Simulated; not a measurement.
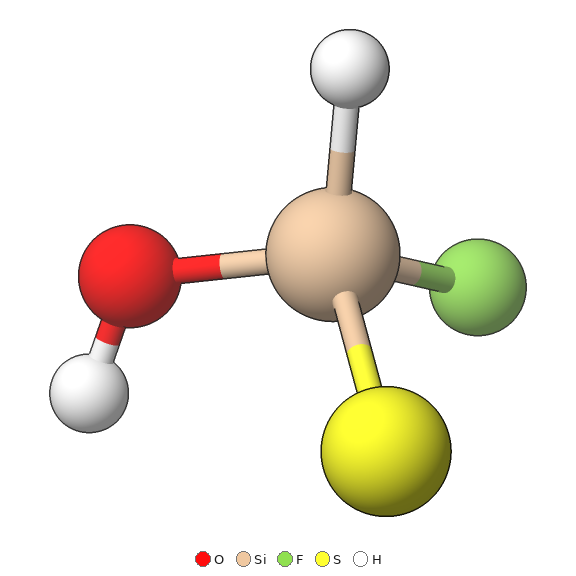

The picture shows a molecular structure as a ball-and-stick model.

Charge 0, doublet. Computed geometry: PBE0-D4/def2-TZVP optimisation.

**Give the formula.**

FH2OSSi, 6 atoms: 1 fluorine, 2 hydrogen, 1 oxygen, 1 sulfur and 1 silicon.

**How many sets of symmetry-equivalent atoms are there?**

6: 1 O, 1 Si, 1 F, 1 S, 1 H, 1 H.

**Give a SMILES string for it.**

O[Si@H](F)[S]

The parts below concern this one geometry. Atoms keep their numbers from picture to picture.

**Dipole moment**

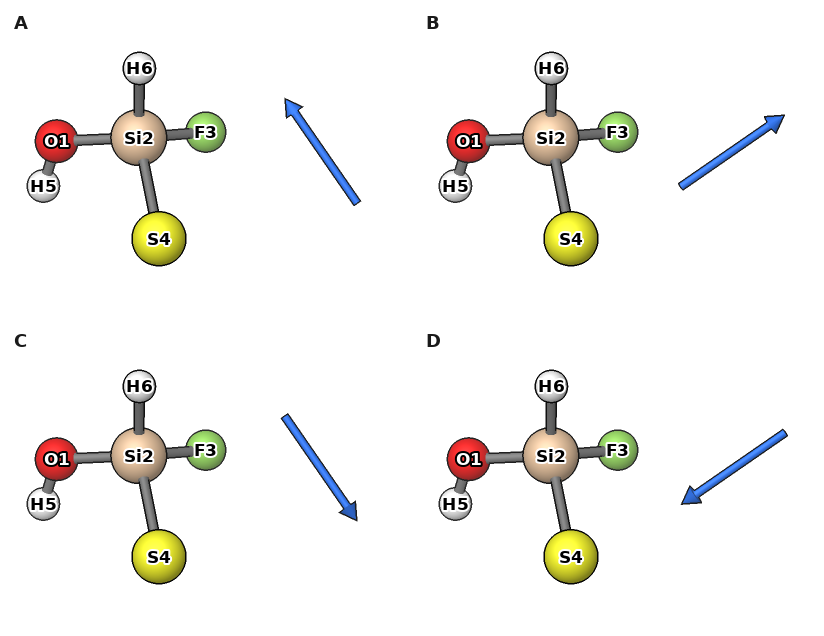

The same molecule four times, each with an arrow. Properties computed with UKS PBE0-D4/def2-TZVP.

**Which arrow points along the dipole moment, from the negative to the positive end?**

D. The dipole moment is 1.16 D; it points from the side of F3, H6 to the side of H5 (the outermost atoms at the two ends).

**Vibrations**

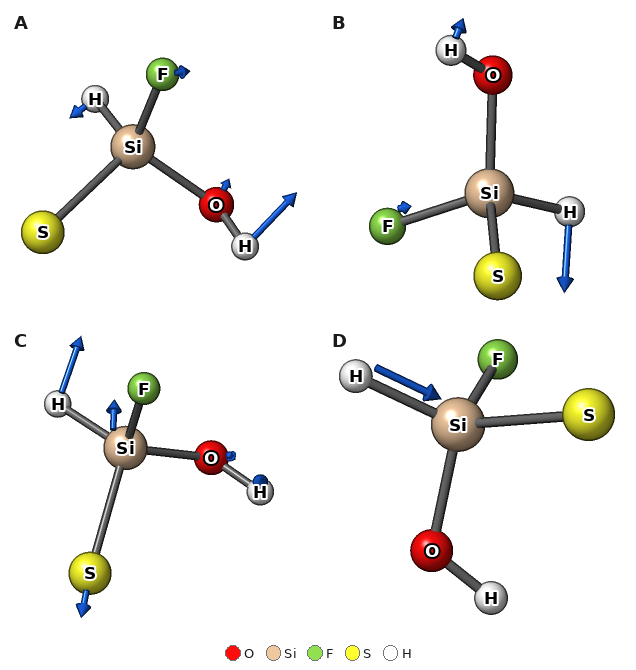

4 normal modes of one molecule or complex, as arrows. Harmonic vibrations computed with UKS PBE0-D4/def2-TZVP at a stationary point of the same level.

**Match the panels to the wavenumbers 241 cm⁻¹, 531 cm⁻¹, 853 cm⁻¹, 2304 cm⁻¹.**

A: 241 cm⁻¹
B: 853 cm⁻¹
C: 531 cm⁻¹
D: 2304 cm⁻¹, Si–H stretching

**Charges**

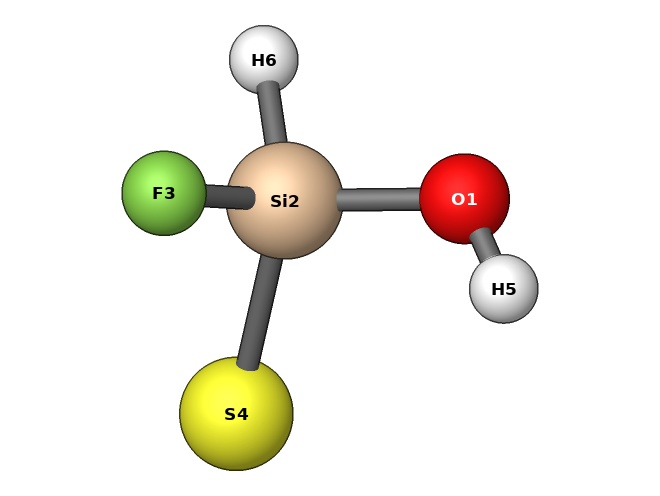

The questions are on Mulliken charges. Method: UKS PBE0-D4/def2-TZVP.

**Which atom carries the highest charge (most positive or least negative)?**

Si2 (0.67 e).

**And the lowest?**

O1 (−0.50 e).

Give the Mulliken charges atom by atom.

```json
{"atom": "O1", "value (e)": "−0.50"}
{"atom": "Si2", "value (e)": "0.67"}
{"atom": "F3", "value (e)": "−0.29"}
{"atom": "S4", "value (e)": "−0.18"}
{"atom": "H5", "value (e)": "0.34"}
{"atom": "H6", "value (e)": "−0.03"}
```

Mulliken values depend strongly on the basis set and can even reverse the polarity of a bond.

Wall time of the runs with 6 atoms in the input: PBE0-D4/def2-TZVP relaxation, 70 s; PBE0-D4/def2-TZVP vibrational analysis, 92 s. They ran on 2 threads (processor not recorded). This isn't a like-for-like benchmark. The program was a development build.
